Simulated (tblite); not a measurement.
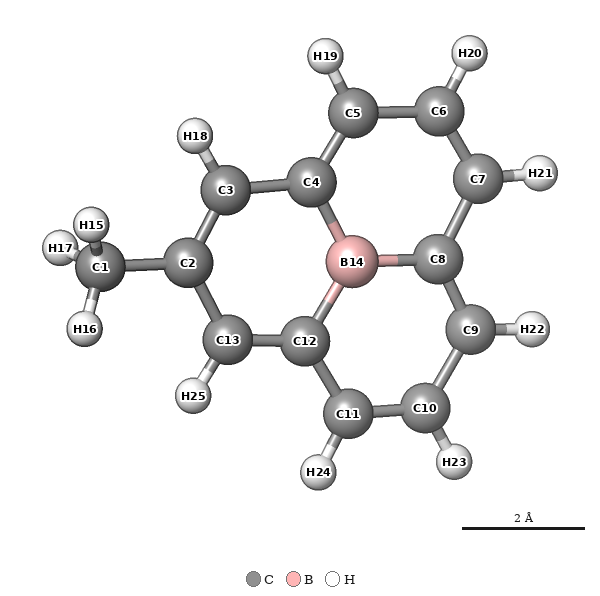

The structure as given in the input (ball-and-stick view, seen at a tilt; atoms are numbered from 1 in the order of the input). Bond lengths as drawn: B–C 1.53 Å, C–C 1.34 to 1.51 Å and C–H 1.07 to 1.11 Å.

## Geometry relaxation of C₁₃H₁₁B

- system: C₁₃H₁₁B, SMILES CC1=CC2=CC=CC3=CC=CC(=C1)B32
- method: GFN2-xTB geometry optimisation, gas phase (tblite 0.8.0)

It belongs to a series of runs on one base structure; here: H replaced by CH3.

The input:
```
{"job": {"kind": "relax", "xc": "GFN2-xTB", "basis": "xTB"}, "charge": 0, "multiplicity": 1}
C      3.790600     0.061100    -0.077300
C      2.276700     0.082000    -0.100400
C      1.635000     1.260600     0.033300
C      0.145600     1.337900     0.048800
C     -0.583500     2.449200     0.212900
C     -2.088500     2.416000     0.251200
C     -2.793400     1.268800     0.166900
C     -2.109800    -0.038100     0.023500
C     -2.722100    -1.242800    -0.021500
C     -1.953500    -2.520000    -0.140100
C     -0.598700    -2.553400    -0.205300
C      0.200100    -1.307800    -0.155800
C      1.541100    -1.236300    -0.154200
B     -0.585000    -0.002700    -0.076000
H      4.183200     0.930900    -0.652500
H      4.168600    -0.868800    -0.521800
H      4.143600     0.131300     0.974800
H      2.187700     2.181100     0.113200
H     -0.083100     3.409600     0.307700
H     -2.609800     3.354200     0.374200
H     -3.878500     1.310800     0.225600
H     -3.807500    -1.290300     0.044100
H     -2.491100    -3.443900    -0.165500
H     -0.097600    -3.513700    -0.282600
H      2.119100    -2.151700    -0.213800
```

The first line tells a small driver script what to run in tblite; the rest is the geometry in Å.

Hardware: 1 CPU thread, shared host.

Run as:
```bash
OMP_NUM_THREADS=1 python <driver script> task.json out
```

Log:
```
step      E/eV     max force
  0    -940.97086    2.278
  1    -941.26348    0.728
  2    -941.32060    0.466
  3    -941.38413    0.396
  4    -941.42058    0.353
  5    -941.43133    0.210
  6    -941.43735    0.146
  7    -941.44061    0.139
  8    -941.44343    0.084
  9    -941.44459    0.067
 10    -941.44521    0.060
 11    -941.44559    0.056
 12    -941.44590    0.039
 13    -941.44616    0.034
 14    -941.44641    0.034
 15    -941.44671    0.038
 16    -941.44700    0.037
 17    -941.44723    0.029
 18    -941.44739    0.025
 19    -941.44756    0.027
 20    -941.44773    0.031
 21    -941.44790    0.026
 22    -941.44807    0.026
 23    -941.44827    0.040
 24    -941.44848    0.037
 25    -941.44864    0.026
 26    -941.44875    0.023
 27    -941.44884    0.023
 28    -941.44894    0.025
 29    -941.44904    0.020
 30    -941.44911    0.019
 31    -941.44916    0.017
 32    -941.44921    0.017
 33    -941.44927    0.020
 34    -941.44936    0.023
 35    -941.44948    0.023
 36    -941.44963    0.026
 37    -941.44981    0.033
 38    -941.44996    0.033
 39    -941.45009    0.020
 40    -941.45022    0.022
 41    -941.45035    0.023
 42    -941.45046    0.028
 43    -941.45057    0.025
 44    -941.45068    0.022
 45    -941.45080    0.024
 46    -941.45091    0.023
 47    -941.45100    0.016
 48    -941.45108    0.019
 49    -941.45117    0.021
 50    -941.45130    0.027
 51    -941.45146    0.030
 52    -941.45160    0.025
 53    -941.45171    0.025
 54    -941.45180    0.020
 55    -941.45190    0.026
 56    -941.45203    0.035
 57    -941.45222    0.039
 58    -941.45254    0.041
 59    -941.45313    0.046
 60    -941.45352    0.039
 61    -941.45369    0.084
 62    -941.45412    0.045
 63    -941.45442    0.040
 64    -941.45507    0.101
 65    -941.45542    0.048
 66    -941.45568    0.041
 67    -941.45598    0.096
 68    -941.45632    0.030
 69    -941.45655    0.028
 70    -941.45709    0.031
 71    -941.45737    0.035
 72    -941.45794    0.037
 73    -941.45848    0.047
 74    -941.45896    0.047
 75    -941.45893    0.102
 76    -941.45943    0.031
 77    -941.45957    0.027
 78    -941.45991    0.025
 79    -941.46008    0.027
 80    -941.46030    0.031
 81    -941.46044    0.024
 82    -941.46057    0.021
 83    -941.46071    0.027
 84    -941.46093    0.031
 85    -941.46118    0.028
 86    -941.46141    0.029
 87    -941.46157    0.032
 88    -941.46167    0.030
 89    -941.46180    0.021
 90    -941.46191    0.019
 91    -941.46201    0.017
 92    -941.46207    0.017
 93    -941.46213    0.013
 94    -941.46216    0.008
```

Trajectory as extended XYZ (Å, eV, eV/Å), 4 of the 95 frames kept, from step=0 to step=94:
```
25
Properties=species:S:1:pos:R:3:forces:R:3 step=0 energy=-940.97086
C     3.7906    0.0611   -0.0773   -0.0470   0.1360  -0.0620
C     2.2767    0.0820   -0.1004   -0.4430  -1.5980   0.2230
C     1.6350    1.2606    0.0333   -1.7700   0.1320  -0.1330
C     0.1456    1.3379    0.0488    1.6600  -1.5540  -0.1360
C    -0.5835    2.4492    0.2129   -2.0230   0.9750   0.0700
C    -2.0885    2.4160    0.2512    1.9300  -0.1740  -0.0290
C    -2.7934    1.2688    0.1669    0.3710  -0.9380  -0.0510
C    -2.1098   -0.0381    0.0235    0.0850   1.3920  -0.0300
C    -2.7221   -1.2428   -0.0215    0.3020  -1.6360  -0.0830
C    -1.9535   -2.5200   -0.1401   -0.1790   1.9120   0.1200
C    -0.5987   -2.5534   -0.2053    0.3580   0.8350   0.0920
C     0.2001   -1.3078   -0.1558   -1.6620  -0.6250  -0.0930
C     1.5411   -1.2363   -0.1542    1.6420   1.3740  -0.1140
B    -0.5850   -0.0027   -0.0760   -0.1610   0.1840   0.2290
H     4.1832    0.9309   -0.6525   -0.1760  -0.6620   0.4900
H     4.1686   -0.8688   -0.5218   -0.0200   0.3420   0.1750
H     4.1436    0.1313    0.9748   -0.1120  -0.0490  -0.6900
H     2.1877    2.1811    0.1132    0.1530   0.1360  -0.0070
H    -0.0831    3.4096    0.3077   -0.3120   0.1150   0.0660
H    -2.6098    3.3542    0.3742    0.1580   0.0480  -0.0210
H    -3.8785    1.3108    0.2256    0.1300  -0.1220  -0.0360
H    -3.8075   -1.2903    0.0441    0.0990  -0.3180  -0.0210
H    -2.4911   -3.4439   -0.1655   -0.3660  -0.1770  -0.0110
H    -0.0976   -3.5137   -0.2826    0.0420   0.1250   0.0070
H     2.1191   -2.1517   -0.2138    0.3410   0.1490   0.0430
25
Properties=species:S:1:pos:R:3:forces:R:3 step=31 energy=-941.44916
C     3.7489    0.0300   -0.0805   -0.0020   0.0040  -0.0020
C     2.2436    0.0502   -0.0752   -0.0030  -0.0090   0.0030
C     1.5791    1.2508    0.0302   -0.0010   0.0030   0.0000
C     0.1542    1.3097    0.0771    0.0000  -0.0030   0.0030
C    -0.6115    2.4554    0.2046   -0.0020   0.0030  -0.0010
C    -2.0287    2.3978    0.2497    0.0030  -0.0050  -0.0050
C    -2.7563    1.2376    0.1754    0.0000  -0.0080   0.0010
C    -2.0974   -0.0230    0.0490    0.0030   0.0000  -0.0020
C    -2.7079   -1.2633   -0.0220    0.0010   0.0010   0.0010
C    -1.9488   -2.4554   -0.1405   -0.0020   0.0100  -0.0030
C    -0.5781   -2.4931   -0.1918    0.0010  -0.0040   0.0040
C     0.1829   -1.2882   -0.1241   -0.0040  -0.0050  -0.0020
C     1.5633   -1.1965   -0.1515   -0.0010  -0.0060   0.0010
B    -0.5902    0.0005   -0.0042   -0.0010  -0.0030   0.0030
H     4.1516    0.8861   -0.6177   -0.0090   0.0130   0.0060
H     4.1284   -0.8786   -0.5428   -0.0060   0.0070  -0.0110
H     4.1283    0.0687    0.9420   -0.0020  -0.0020  -0.0020
H     2.1613    2.1651    0.0807    0.0070   0.0070   0.0040
H    -0.1516    3.4368    0.2781    0.0060   0.0010  -0.0020
H    -2.5576    3.3372    0.3507    0.0040  -0.0070  -0.0060
H    -3.8391    1.2876    0.2155   -0.0020   0.0030   0.0060
H    -3.7893   -1.3632    0.0133    0.0040   0.0060  -0.0030
H    -2.4964   -3.3882   -0.1913    0.0050   0.0130   0.0000
H    -0.0779   -3.4514   -0.2808   -0.0020  -0.0110   0.0010
H     2.1783   -2.0885   -0.2347    0.0030  -0.0080   0.0050
25
Properties=species:S:1:pos:R:3:forces:R:3 step=63 energy=-941.45442
C     3.7471    0.0318   -0.1081   -0.0090  -0.0050   0.0080
C     2.2431    0.0522   -0.0542    0.0030   0.0220  -0.0020
C     1.5780    1.2513    0.0482    0.0190   0.0050  -0.0170
C     0.1527    1.3085    0.1065    0.0130   0.0260  -0.0080
C    -0.6135    2.4578    0.1893    0.0110  -0.0130  -0.0010
C    -2.0309    2.3996    0.2339   -0.0110  -0.0060  -0.0180
C    -2.7575    1.2388    0.1691   -0.0010   0.0100  -0.0010
C    -2.0970   -0.0229    0.0615    0.0050  -0.0120  -0.0030
C    -2.7058   -1.2616   -0.0300   -0.0050   0.0080   0.0180
C    -1.9456   -2.4546   -0.1320    0.0090  -0.0140  -0.0170
C    -0.5747   -2.4977   -0.1593   -0.0130  -0.0040   0.0150
C     0.1867   -1.2931   -0.0769    0.0150  -0.0040  -0.0080
C     1.5669   -1.2005   -0.0991   -0.0120   0.0100  -0.0080
B    -0.5889   -0.0035    0.0385    0.0270   0.0100   0.0020
H     4.1434    0.9891   -0.4394   -0.0240   0.0040   0.0130
H     4.0990   -0.7411   -0.7888    0.0070  -0.0080   0.0050
H     4.1579   -0.1780    0.8806    0.0030  -0.0220   0.0010
H     2.1607    2.1668    0.0801   -0.0220  -0.0010   0.0010
H    -0.1581    3.4444    0.2158    0.0150  -0.0300   0.0210
H    -2.5597    3.3405    0.3187   -0.0040  -0.0050  -0.0150
H    -3.8406    1.2905    0.1998    0.0010  -0.0090   0.0140
H    -3.7873   -1.3603   -0.0312   -0.0150   0.0030   0.0030
H    -2.4962   -3.3840   -0.2019    0.0030  -0.0090   0.0010
H    -0.0777   -3.4579   -0.2560   -0.0040   0.0260   0.0080
H     2.1870   -2.0920   -0.1559   -0.0140   0.0190  -0.0140
25
Properties=species:S:1:pos:R:3:forces:R:3 step=94 energy=-941.46216
C     3.7455    0.0248   -0.1001   -0.0020  -0.0030  -0.0010
C     2.2428    0.0613   -0.0575    0.0020   0.0010   0.0000
C     1.5789    1.2604    0.0244    0.0000   0.0000   0.0080
C     0.1521    1.3155    0.0719   -0.0010  -0.0040  -0.0010
C    -0.6157    2.4599    0.1729   -0.0020   0.0000  -0.0070
C    -2.0349    2.4003    0.2022   -0.0020   0.0030  -0.0010
C    -2.7600    1.2396    0.1429    0.0020  -0.0020   0.0010
C    -2.0966   -0.0230    0.0512    0.0030   0.0010  -0.0020
C    -2.7036   -1.2630   -0.0171   -0.0020   0.0000   0.0030
C    -1.9408   -2.4583   -0.0961   -0.0010   0.0040  -0.0050
C    -0.5712   -2.4973   -0.1231    0.0010  -0.0020   0.0050
C     0.1883   -1.2886   -0.0755    0.0020  -0.0030  -0.0010
C     1.5660   -1.1930   -0.1058    0.0020   0.0030   0.0010
B    -0.5881    0.0021    0.0166    0.0010  -0.0060  -0.0030
H     4.1633    1.0283   -0.0844    0.0010   0.0000   0.0010
H     4.0911   -0.4789   -1.0027   -0.0020  -0.0010  -0.0020
H     4.1360   -0.5245    0.7566    0.0060  -0.0020   0.0020
H     2.1567    2.1785    0.0484   -0.0030   0.0040   0.0060
H    -0.1581    3.4432    0.2361   -0.0010   0.0020  -0.0040
H    -2.5651    3.3410    0.2770   -0.0030   0.0050   0.0000
H    -3.8433    1.2881    0.1697    0.0010   0.0010   0.0020
H    -3.7854   -1.3625   -0.0118   -0.0010  -0.0020   0.0060
H    -2.4884   -3.3913   -0.1362    0.0000   0.0040  -0.0010
H    -0.0685   -3.4568   -0.1781   -0.0030  -0.0050  -0.0040
H     2.1883   -2.0818   -0.1727    0.0010   0.0050  -0.0020
```

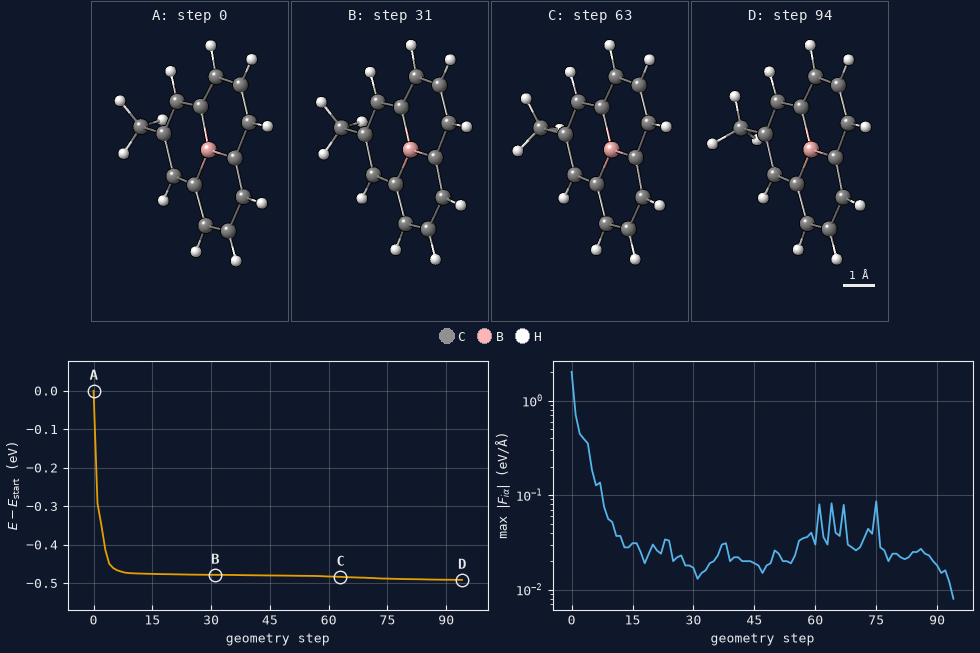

Frames of the relaxation (ball-and-stick view, seen at a tilt) above the curves, on which the letters mark them (steps are counted from 0).

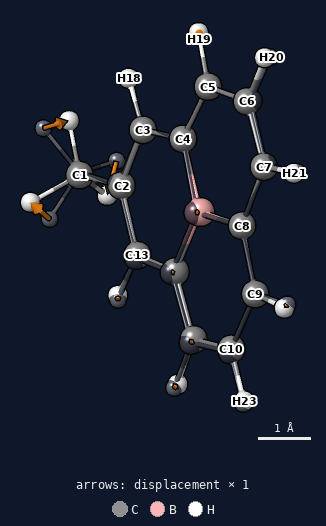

Start (faint) and end (solid) with the displacements as orange arrows, at true length (ball-and-stick view, seen at a tilt). The two geometries are laid on each other by the best rigid fit. H17 moves most after the best rigid fit: 0.69 Å. By element the largest moves are H 0.69 Å, C 0.10 Å, B 0.09 Å. Among the contacts that change: C5–C6 1.506 → 1.421 Å, C2–C13 1.511 → 1.426 Å, C9–C10 1.495 → 1.420 Å, C3–C4 1.491 → 1.429 Å. Among the angles that change: C4–C3–H18 117.9° → 119.9°. After 94 geometry steps the energy has fallen by 0.491 eV. The largest force component goes from 2 to 0.008 eV/Å. (Atoms are counted from 1 in the order of the input.)

Summary:

```tsv
quantity	value
outcome	converged
total energy	−941.4622 eV
wall time	1.1 s
peak memory	0.18 GiB
```

Hardware used: one thread of Arm Neoverse V1. The machine was shared with other jobs.
